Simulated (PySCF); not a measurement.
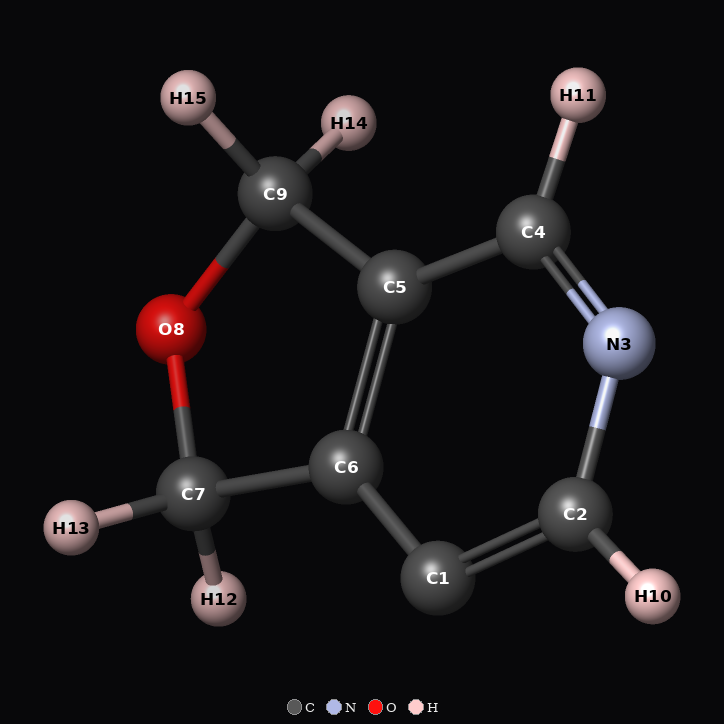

Charge 0, doublet. The computed structure is the end point of a GFN2-xTB optimisation. No frequency run is at hand to confirm it as a minimum. Level of theory: UKS B3LYP, pcH-1 on C H N O, non-relativistic (PySCF 2.14.0). Fermi-contact and spin-dipolar terms alone, no spin-orbit part.

Question: Which nucleus has the largest dipolar (anisotropic) hyperfine coupling?

Answer: 13C at C1: principal values −75.7, −59.8, 135.6 MHz.

List the isotropic and dipolar parts for the nuclei with the largest dipolar parts, one of each equivalent set.

| atom | isotope | a_iso (MHz) | dipolar part (MHz) |
| --- | --- | --- | --- |
| C1 | 13C | 380.0 | −75.7, −59.8, 135.6 |
| C2 | 13C | 13.0 | −14.0, −2.6, 16.6 |
| C6 | 13C | 14.2 | −13.7, −2.6, 16.3 |
| C5 | 13C | 19.8 | −8.0, −4.3, 12.2 |
| H10 | 1H | 15.9 | −6.7, −4.5, 11.1 |
| N3 | 14N | −1.0 | −6.4, −3.7, 10.1 |
| C4 | 13C | −5.1 | −6.7, 2.8, 4.0 |
| C7 | 13C | 17.1 | −3.1, −2.8, 5.9 |

Timing: the PySCF run behind this (15 atoms in its input) took 92 s of wall time on one thread of Arm Neoverse V1, with a peak memory of 0.97 GiB. The host was shared, so the time is rough.
